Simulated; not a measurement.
## C3H4S (charge +1): single-point calculation

C3H4S, charge +1, multiplicity 2, computed with UKS PBE0-D4/def2-SVP.

The geometry comes from this level: PBE0-D4/def2-TZVPP.

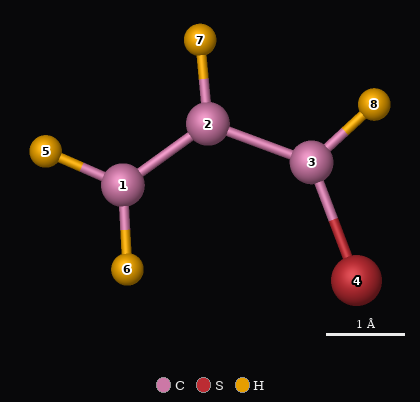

**Figure 1.** The structure as given in the input (ball-and-stick view, seen on its broad side; atoms are numbered from 1 in the order of the input).

## The input
```yaml
crystal:
  periodic: [false, false, false]
  atoms:
    - { symbol: C, position_ang: [-1.93457078, 0.25836162, 0.04400901] }
    - { symbol: C, position_ang: [-0.8769627, 1.05711582, 0.28973036] }
    - { symbol: C, position_ang: [0.47575604, 0.62915018, 0.19034067] }
    - { symbol: S, position_ang: [1.11941393, -0.81041018, -0.20928696] }
    - { symbol: H, position_ang: [-2.94467229, 0.63949273, 0.13550128] }
    - { symbol: H, position_ang: [-1.82892157, -0.78072919, -0.25044631] }
    - { symbol: H, position_ang: [-1.0236973, 2.0899002, 0.58194904] }
    - { symbol: H, position_ang: [1.24919468, 1.37446882, 0.4159329] }
magnetization:
  spin_polarized: true
  initial_magnetization: 1
total_charge: 1
basis:
  gaussian: { orbitals: def2-SVP }
hamiltonian:
  xc: pbe0
  dispersion: d4
```

Machine: 4 threads of Intel Xeon @ 2.50GHz (Skylake/Cascade Lake), 189 GiB of memory available, shared host.

Launched with:
```bash
dft run input.yaml --threads 4 --pin off --max-ram 10240MiB --backend cpu --events-out ev --progress --plain --runs-dir out
```

## Output
```
Engine: dft, x86_64-unknown-linux-gnu
Functional definition: PBE0
  parameter a = 0.25
  parameter kappa = 0.804
  parameter beta = 0.06672455060314922
  exchange = (1 - a)*pbe_x(kappa = kappa, mu = beta*pi^2/3) + a*exact_x
  correlation = pbe_c(beta = beta)
805 factors; integrals over basis functions are off by at most 1.5e-3 eV
mean field evaluation 1: about -13971.3053 eV, gradient 5.3e1 eV
mean field evaluation 2: about -13933.0950 eV, gradient 9.1e1 eV
mean field evaluation 4: about -13987.4069 eV, gradient 1.0e1 eV
mean field evaluation 8: about -13988.1584 eV, gradient 9.4e-1 eV
mean field evaluation 16: about -13988.1668 eV, gradient 1.1e-2 eV
mean field evaluation 32: about -13987.0821 eV, gradient 5.6e0 eV
mean field -13988.16677585 eV, -514.0556474923 hartree, gradient 4.0e-5 eV, S^2 0.766660; 4 other end points of the search recorded, 0 dependent functions left out
reference -13988.16679471 eV, -514.0556481855 hartree; 19, 18 occupied and 61, 62 virtual orbitals, 805 factors
Total energy: -13988.28148774 eV, -514.0598630767 hartree
```

## Key numbers

- outcome: converged
- total energy: −13988.2815 eV
- mean-field energy: −13988.1668 eV
- ⟨S²⟩: 0.767
- SCF solution under orbital rotations: stable
- wall time: 3.1 s (CPU time 10 s)
- peak memory: 0.19 GiB
